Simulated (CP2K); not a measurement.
# Core excitations of 2-vinylfuran, part 2 of 2

Wanted: line positions and strengths at the O K edge of 2-vinylfuran.

CP2K 2026.2; core excitations of 2-vinylfuran by linear-response TDDFT with core-valence separation.

So far. Step 4 (GW2X correction, O K edge): Against PBEh(45%) in aug-cc-pVDZ, the leading line moves by +4.37 eV, to 534.72 eV. Step 5 (Another functional, O K edge): Against PBEh(45%) in aug-cc-pVDZ, the leading line moves by -19.46 eV, to 510.89 eV; the strength of O7's goes from 0.0252 to 0.0084, so the two may not be the same state. The next line of O7 over the strength cut lies 1.70 eV higher, against 3.16.

### 6. Another basis, O K edge

Level of this step: core excitations by linear-response TDDFT with core-valence separation, all-electron GAPW, PBEh(45%) (CP2K).

Changed: basis from aug-cc-pVDZ to pc-1.

run.inp

```
&GLOBAL
  PROJECT mol
  RUN_TYPE ENERGY
  PRINT_LEVEL LOW
  PREFERRED_DIAG_LIBRARY SCALAPACK
&END GLOBAL
&FORCE_EVAL
  &DFT
    BASIS_SET_FILE_NAME EMSL_BASIS_SETS
    POTENTIAL_FILE_NAME POTENTIAL
    AUTO_BASIS RI_XAS MEDIUM
    CHARGE 0
    &MGRID
      CUTOFF 300
      REL_CUTOFF 50
      NGRIDS 5
    &END MGRID
    &QS
      METHOD GAPW
    &END QS
    &POISSON
      PERIODIC NONE
      PSOLVER WAVELET
    &END POISSON
    &SCF
      SCF_GUESS ATOMIC
      EPS_SCF 1.0E-07
      MAX_SCF 60
    &END SCF
    &XC
      &XC_FUNCTIONAL
        &HYB_GGA_XC_PBEH
          _BETA 0.45
        &END HYB_GGA_XC_PBEH
      &END XC_FUNCTIONAL
      &HF
        FRACTION 0.45
        &MEMORY
          MAX_MEMORY 4800
        &END MEMORY
      &END HF
    &END XC
    &XAS_TDP
      &DONOR_STATES
        DEFINE_EXCITED BY_INDEX
        ATOM_LIST 7
        STATE_TYPES 1s
        N_SEARCH 7
        LOCALIZE
      &END DONOR_STATES
      TAMM_DANCOFF T
      N_EXCITED 30
      GRID O 150 200
      &KERNEL
        RI_REGION 3
        &XC_FUNCTIONAL
          &HYB_GGA_XC_PBEH
            _BETA 0.45
          &END HYB_GGA_XC_PBEH
        &END XC_FUNCTIONAL
        &EXACT_EXCHANGE
          FRACTION 0.45
        &END EXACT_EXCHANGE
      &END KERNEL
    &END XAS_TDP
    &LOCALIZE
    &END LOCALIZE
  &END DFT
  &SUBSYS
    &CELL
      ABC 15 15 15
      PERIODIC NONE
    &END CELL
    &TOPOLOGY
      &CENTER_COORDINATES
      &END CENTER_COORDINATES
    &END TOPOLOGY
    &COORD
      C    -2.506964    0.199663    0.043825
      C    -1.444217   -0.582641    0.310132
      C    -0.059460   -0.234383    0.098684
      C     0.615351    0.867756   -0.382796
      C     2.007544    0.562874   -0.330813
      C     2.107472   -0.703329    0.179208
      O     0.863712   -1.210755    0.446953
      H    -3.518830   -0.152654    0.236436
      H    -2.399654    1.203087   -0.369337
      H    -1.601294   -1.580394    0.725795
      H     0.163442    1.789218   -0.732206
      H     2.832478    1.199478   -0.631355
      H     2.940421   -1.357919    0.405475
    &END COORD
    &KIND C
      BASIS_SET pc-1
      POTENTIAL ALL
    &END KIND
    &KIND O
      BASIS_SET pc-1
      POTENTIAL ALL
    &END KIND
    &KIND H
      BASIS_SET pc-1
      POTENTIAL ALL
    &END KIND
  &END SUBSYS
&END FORCE_EVAL
```

The run is started by

```
> OMP_NUM_THREADS=2 cp2k.psmp -i run.inp -o run.out
```

Numbers of over 12 decimals in the logs are rounded to 6 here.

The program printed:

```text
 [... SCF ...]
 Total energy:                                              -307.019651
 [...]
  # Start of calculations for donor state of type 1s for atom   7 of kind O
    The following localized MO(s) have been associated with the donor state(s)
    based on the overlap with the components of a minimal STO basis:
                                             Spin   MO index     overlap(sum)
                                                1          1          0.99845
    The next best overlap for spin 1 is 0.00000 for MO with index    1
    Mulliken population analysis retricted to the associated MO(s) yields:
                                                  Spin  MO index     charge
                                                     1         1      0.999
    Calculations done:
    First singlet XAS excitation energy (eV):                529.613288
  !===========================================================================!
  !     End of TDDFPT driven X-rays absorption spectroscopy calculations      !
  !===========================================================================!
 ENERGY| Total FORCE_EVAL ( QS ) energy [hartree]           -307.019651
```

The job ended after 59 s (2 threads of Arm Neoverse V1, shared host; peak memory 1.8 GiB; 93 s of CPU time).

Against PBEh(45%) in aug-cc-pVDZ, the leading line moves by -0.74 eV, to 529.61 eV; the strength of O7's goes from 0.0252 to 0.0263. The next line of O7 over the strength cut lies 3.35 eV higher, against 3.16.

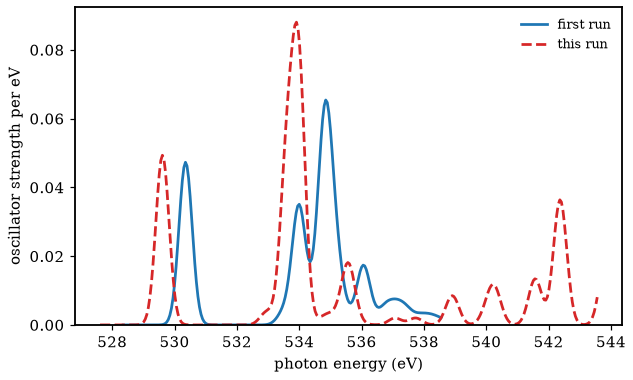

This run beside the first.

### 7. Full TDDFT, O K edge

Changed: the Tamm–Dancoff approximation dropped. The orbitals of the earlier run with this functional and basis are copied in, so most of the SCF is skipped.

run.inp

```
&GLOBAL
  PROJECT mol
  RUN_TYPE ENERGY
  PRINT_LEVEL LOW
  PREFERRED_DIAG_LIBRARY SCALAPACK
&END GLOBAL
&FORCE_EVAL
  &DFT
    BASIS_SET_FILE_NAME EMSL_BASIS_SETS
    POTENTIAL_FILE_NAME POTENTIAL
    AUTO_BASIS RI_XAS MEDIUM
    CHARGE 0
    &MGRID
      CUTOFF 300
      REL_CUTOFF 50
      NGRIDS 5
    &END MGRID
    &QS
      METHOD GAPW
    &END QS
    &POISSON
      PERIODIC NONE
      PSOLVER WAVELET
    &END POISSON
    &SCF
      SCF_GUESS RESTART
      EPS_SCF 1.0E-07
      MAX_SCF 60
    &END SCF
    &XC
      &XC_FUNCTIONAL
        &HYB_GGA_XC_PBEH
          _BETA 0.45
        &END HYB_GGA_XC_PBEH
      &END XC_FUNCTIONAL
      &HF
        FRACTION 0.45
        &MEMORY
          MAX_MEMORY 4800
        &END MEMORY
      &END HF
    &END XC
    &XAS_TDP
      &DONOR_STATES
        DEFINE_EXCITED BY_INDEX
        ATOM_LIST 7
        STATE_TYPES 1s
        N_SEARCH 7
        LOCALIZE
      &END DONOR_STATES
      TAMM_DANCOFF F
      N_EXCITED 30
      GRID O 150 200
      &KERNEL
        RI_REGION 3
        &XC_FUNCTIONAL
          &HYB_GGA_XC_PBEH
            _BETA 0.45
          &END HYB_GGA_XC_PBEH
        &END XC_FUNCTIONAL
        &EXACT_EXCHANGE
          FRACTION 0.45
        &END EXACT_EXCHANGE
      &END KERNEL
    &END XAS_TDP
    &LOCALIZE
    &END LOCALIZE
  &END DFT
  &SUBSYS
    &CELL
      ABC 15 15 15
      PERIODIC NONE
    &END CELL
    &TOPOLOGY
      &CENTER_COORDINATES
      &END CENTER_COORDINATES
    &END TOPOLOGY
    &COORD
      C    -2.506964    0.199663    0.043825
      C    -1.444217   -0.582641    0.310132
      C    -0.059460   -0.234383    0.098684
      C     0.615351    0.867756   -0.382796
      C     2.007544    0.562874   -0.330813
      C     2.107472   -0.703329    0.179208
      O     0.863712   -1.210755    0.446953
      H    -3.518830   -0.152654    0.236436
      H    -2.399654    1.203087   -0.369337
      H    -1.601294   -1.580394    0.725795
      H     0.163442    1.789218   -0.732206
      H     2.832478    1.199478   -0.631355
      H     2.940421   -1.357919    0.405475
    &END COORD
    &KIND C
      BASIS_SET aug-cc-pVDZ
      POTENTIAL ALL
    &END KIND
    &KIND O
      BASIS_SET aug-cc-pVDZ
      POTENTIAL ALL
    &END KIND
    &KIND H
      BASIS_SET aug-cc-pVDZ
      POTENTIAL ALL
    &END KIND
  &END SUBSYS
&END FORCE_EVAL
```

The program printed:

```text
 [... SCF ...]
 Total energy:                                              -307.126329
 [...]
  # Start of calculations for donor state of type 1s for atom   7 of kind O
    The following localized MO(s) have been associated with the donor state(s)
    based on the overlap with the components of a minimal STO basis:
                                             Spin   MO index     overlap(sum)
                                                1          1          0.99500
    The next best overlap for spin 1 is 0.00000 for MO with index    1
    Mulliken population analysis retricted to the associated MO(s) yields:
                                                  Spin  MO index     charge
                                                     1         1      0.995
    Calculations done:
    First singlet XAS excitation energy (eV):                530.353881
  !===========================================================================!
  !     End of TDDFPT driven X-rays absorption spectroscopy calculations      !
  !===========================================================================!
 ENERGY| Total FORCE_EVAL ( QS ) energy [hartree]           -307.126329
```

The job ended after 31 s (2 threads; peak memory 2.8 GiB; 56 s of CPU time).

Against PBEh(45%) in aug-cc-pVDZ, the leading lines stay where they were.

### 8. A changed run, O K edge

In this try the input is made faulty on purpose, to show what that does.

run.inp

```
&GLOBAL
  PROJECT mol
  RUN_TYPE ENERGY
  PRINT_LEVEL LOW
  PREFERRED_DIAG_LIBRARY SCALAPACK
&END GLOBAL
&FORCE_EVAL
  &DFT
    BASIS_SET_FILE_NAME EMSL_BASIS_SETS
    POTENTIAL_FILE_NAME POTENTIAL
    AUTO_BASIS RI_XAS MEDIUM
    CHARGE 0
    &MGRID
      CUTOFF 300
      REL_CUTOFF 50
      NGRIDS 5
    &END MGRID
    &QS
      METHOD GAPW
    &END QS
    &POISSON
      PERIODIC NONE
      PSOLVER WAVELET
    &END POISSON
    &SCF
      SCF_GUESS ATOMIC
      EPS_SCF 1.0E-07
      MAX_SCF 60
    &END SCF
    &XC
      &XC_FUNCTIONAL
        &HYB_GGA_XC_PBEH
          _BETA 0.45
        &END HYB_GGA_XC_PBEH
      &END XC_FUNCTIONAL
      &HF
        FRACTION 0.45
        &MEMORY
          MAX_MEMORY 4800
        &END MEMORY
      &END HF
    &END XC
    &XAS_TDP
      &DONOR_STATES
        DEFINE_EXCITED BY_INDEX
        ATOM_LIST 7
        STATE_TYPES 1s
        N_SEARCH 7
        LOCALIZE
      &END DONOR_STATES
      TAMM_DANCOFF T
      N_EXCITED 30
      GRID O 150 200
      &KERNEL
        RI_REGION 3
        &XC_FUNCTIONAL
          &HYB_GGA_XC_PBEH
            _BETA 0.45
          &END HYB_GGA_XC_PBEH
        &END XC_FUNCTIONAL
        &EXACT_EXCHANGE
          FRACTION 0.45
        &END EXACT_EXCHANGE
      &END KERNEL
    &END XAS_TDP
    &LOCALIZE
    &END LOCALIZE
  &END DFT
  &SUBSYS
    &CELL
      ABC 15 15 15
      PERIODIC NONE
    &END CELL
    &TOPOLOGY
      &CENTER_COORDINATES
      &END CENTER_COORDINATES
    &END TOPOLOGY
    &COORD
      C    -2.506964    0.199663    0.043825
      C    -1.444217   -0.582641    0.310132
      C    -0.059460   -0.234383    0.098684
      C     0.615351    0.867756   -0.382796
      C     2.007544    0.562874   -0.330813
      C     2.107472   -0.703329    0.179208
      O     0.863712   -1.210755    0.446953
      H    -3.518830   -0.152654    0.236436
      H    -2.399654    1.203087   -0.369337
      H    -1.601294   -1.580394    0.725795
      H     0.163442    1.789218   -0.732206
      H     2.832478    1.199478   -0.631355
      H     2.940421   -1.357919    0.405475
    &END COORD
    &KIND C
      BASIS_SET 3-21G*
      POTENTIAL ALL
    &END KIND
    &KIND O
      BASIS_SET 3-21G*
      POTENTIAL ALL
    &END KIND
    &KIND H
      BASIS_SET 3-21G*
      POTENTIAL ALL
    &END KIND
  &END SUBSYS
&END FORCE_EVAL
```

The program printed:

```text
 [... SCF ...]
 Total energy:                                              -305.396561
 [...]
  # Start of calculations for donor state of type 1s for atom   7 of kind O
    The following localized MO(s) have been associated with the donor state(s)
    based on the overlap with the components of a minimal STO basis:
                                             Spin   MO index     overlap(sum)
                                                1          1          0.99541
    The next best overlap for spin 1 is 0.00000 for MO with index    1
    Mulliken population analysis retricted to the associated MO(s) yields:
                                                  Spin  MO index     charge
                                                     1         1      0.996
    Calculations done:
    First singlet XAS excitation energy (eV):                527.855898
  !===========================================================================!
  !     End of TDDFPT driven X-rays absorption spectroscopy calculations      !
  !===========================================================================!
 ENERGY| Total FORCE_EVAL ( QS ) energy [hartree]           -305.396561
```

Elapsed: 50 s, on 2 threads; peak memory 1.8 GiB; 75 s of CPU time.

The input has a fault: the basis is far too small. Against PBEh(45%) in aug-cc-pVDZ, the leading line moves by -2.49 eV, to 527.86 eV. The next line of O7 over the strength cut lies 3.66 eV higher, against 3.16.

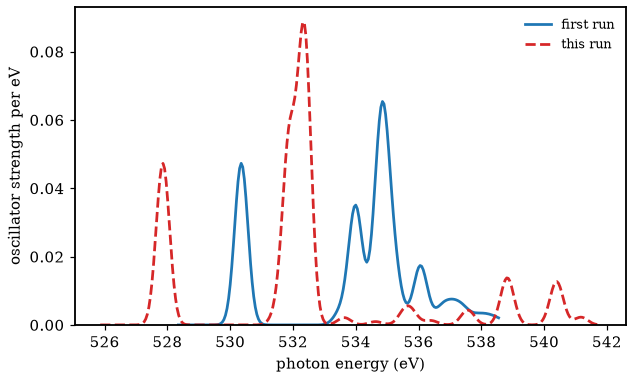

This run beside the first.

### 9. The O K edge level by level

```tsv
level	exact exchange (%)	O7 (eV)
PBE	0	510.89
PBEh(45%)	45	530.35
PBEh(45%) + GW2X	45	534.72
```

Leading lines.

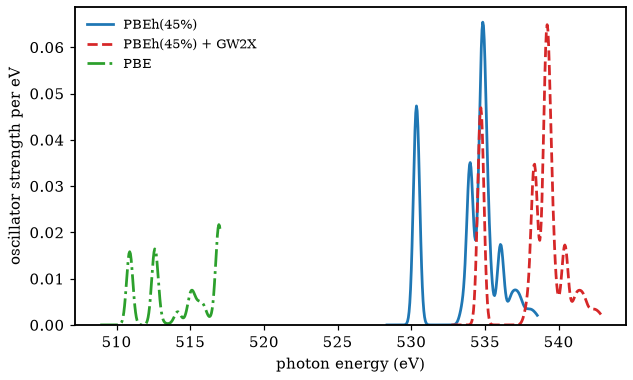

The spectrum at each level.

### 10. What came out

- O 1s ionisation energy, PBEh(45%) + GW2X: O7 539.33 eV
- O K edge, leading lines, PBEh(45%) + GW2X: O7 534.72 eV

What this shows: At the O K edge the leading line of O7 moves from 510.9 eV (PBE) to 530.4 eV (PBEh(45%)); with GW2X it lies at 534.7 eV (PBEh(45%)). Lines are vertical, at one geometry, with no vibrational structure. GW2X ionisation energies and lines can be off by 1 to 2 eV either way, and a good line position may hide errors that cancel. These values hold no scalar relativity, about 0.4 eV for O 1s. Rydberg lines, and the discretised continuum above threshold, depend on the basis and the box.

[Banner, clock and machine lines of the logs are left out without a mark of their own.]

[Logs are printed without paths, hosts, clocks, repeated set-up lines and the standing remarks that a program may print on its own settings, such as how far it seeks lower states.]

[Hosts, paths, dates, database ids (printed as entryN), source tags and the programs' standing remarks are cut or masked in the printed files.]
